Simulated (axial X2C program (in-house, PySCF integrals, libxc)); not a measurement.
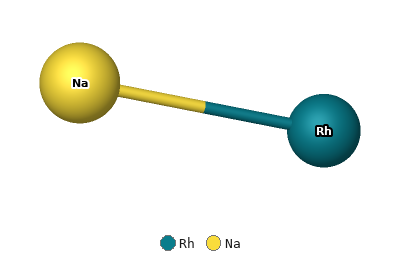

The molecule at the reference distance of 2.739 Å.

# Relativistic diatomic calculation for RhNa

RhNa, single determinant with M_S = 1 and |Λ| = 3 (not the lowest found). Computed at this level: PBE0, spin-free X2C-1e, Rh dyall-cv3z, Na dyall-cv3z (cores contracted) (axial X2C program (in-house, PySCF integrals, libxc)).

## The input
```
{"zs": [45, 11], "q": 0, "bas": ["dyall-cv3z", "dyall-cv3z"], "levels": ["PBE0", "HF", "r2SCAN"], "cc": true, "r0": 2.8, "thr": -1.0, "nmax": 90, "npts": 10, "nst": 2, "ntry": 6}
```

The line is the task of a batch: nuclear charges, charge, bases, the levels to run, a first guess of the distance and further settings. This report covers PBE0 without spin-orbit coupling. The log is that of the reference distance 2.739 Å.

Hardware: 1 thread of INTEL XEON PLATINUM @ 2.10GHz (Emerald Rapids), 24 GiB of memory available, shared host.

The run was one of a batch that the task file lists, launched with:
```bash
python <driver script> task.json out
```

## Output
```
spin-free X2C-1e  PBE0
basis functions 222  fitting functions 995  grid points 5083
iter        total energy     max residual
   1      -4945.195639758     4.80e+00
   2      -4945.760394186     1.03e-01
   3      -4945.762794937     6.30e-02
   4      -4945.767851924     4.10e-02
   5      -4945.768312505     1.39e-02
   6      -4945.768446923     6.25e-03
   7      -4945.768467219     5.18e-03
   8      -4945.768474197     3.43e-04
   9      -4945.768474369     2.96e-04
  10      -4945.768474418     5.29e-05
  11      -4945.768474424     3.27e-05
  12      -4945.768474427     1.23e-05
converged
one-electron -7016.38652040  Coulomb 2129.01315828  exact exchange -37.88724557  xc functional -116.14230245  nuclear repulsion 95.63443571
```

## The points of the curve

| R (Å) | E (hartree) | dipole (D; origin at the first atom, positive when the second is positive) | highest filled (eV) | lowest empty (eV) |
| --- | --- | --- | --- | --- |
| 2.383 | −4945.757983 | 4.06 | −4.40 | −2.31 |
| 2.493 | −4945.763827 | 4.24 | −4.35 | −2.19 |
| 2.575 | −4945.766439 | 4.37 | −4.31 | −2.12 |
| 2.657 | −4945.767923 | 4.50 | −4.28 | −2.05 |
| 2.739 | −4945.768474 | 4.62 | −4.25 | −1.99 |
| 2.835 | −4945.768242 | 4.75 | −4.21 | −1.93 |
| 2.931 | −4945.767289 | 4.88 | −4.18 | −1.88 |
| 3.054 | −4945.765274 | 5.01 | −4.14 | −1.85 |
| 3.205 | −4945.762081 | 5.13 | −4.09 | −1.84 |

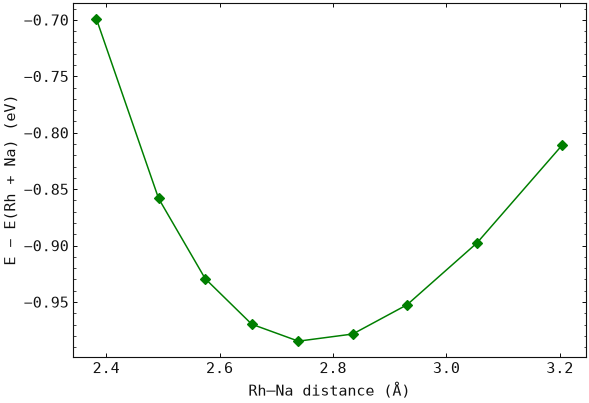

Energy at 9 bond lengths, for one set of occupations held fixed; the line joins the points. A polynomial of degree 6 through 9 points gives rₑ = 2.760 Å, ωₑ = 197.1 cm⁻¹, ωₑxₑ = 0.72 cm⁻¹ and Bₑ = 0.1177 cm⁻¹. The minimum lies 0.99 eV below Rh + Na, each computed as one determinant at the same level.

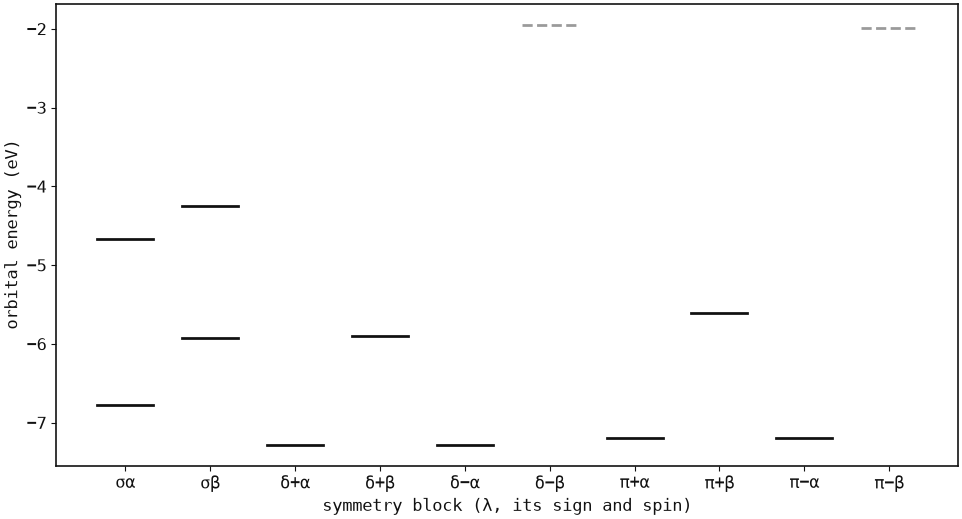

Orbital energies near the frontier at 2.74 Å, filled (solid) and empty (dashed); a label such as π−α means λ = −1 and α spin. The highest filled orbital (σβ; 49 % Rh s, 38 % Na s) lies at −4.25 eV, the lowest empty one (π−β; 94 % Rh d, 5 % Na p) at −1.99 eV.

## Results in brief

```tsv
quantity	value
outcome	converged
bond length rₑ	2.760 Å
ωₑ	197.1 cm⁻¹
energy at the minimum	−4945.76850 hartree
depth below the fragments	0.99 eV
largest ⟨S²⟩ along the curve	2.08
wall time	8.6 s
peak memory	0.69 GiB
```

## Remarks

To bear in mind: 9 of the 10 points asked for were kept.
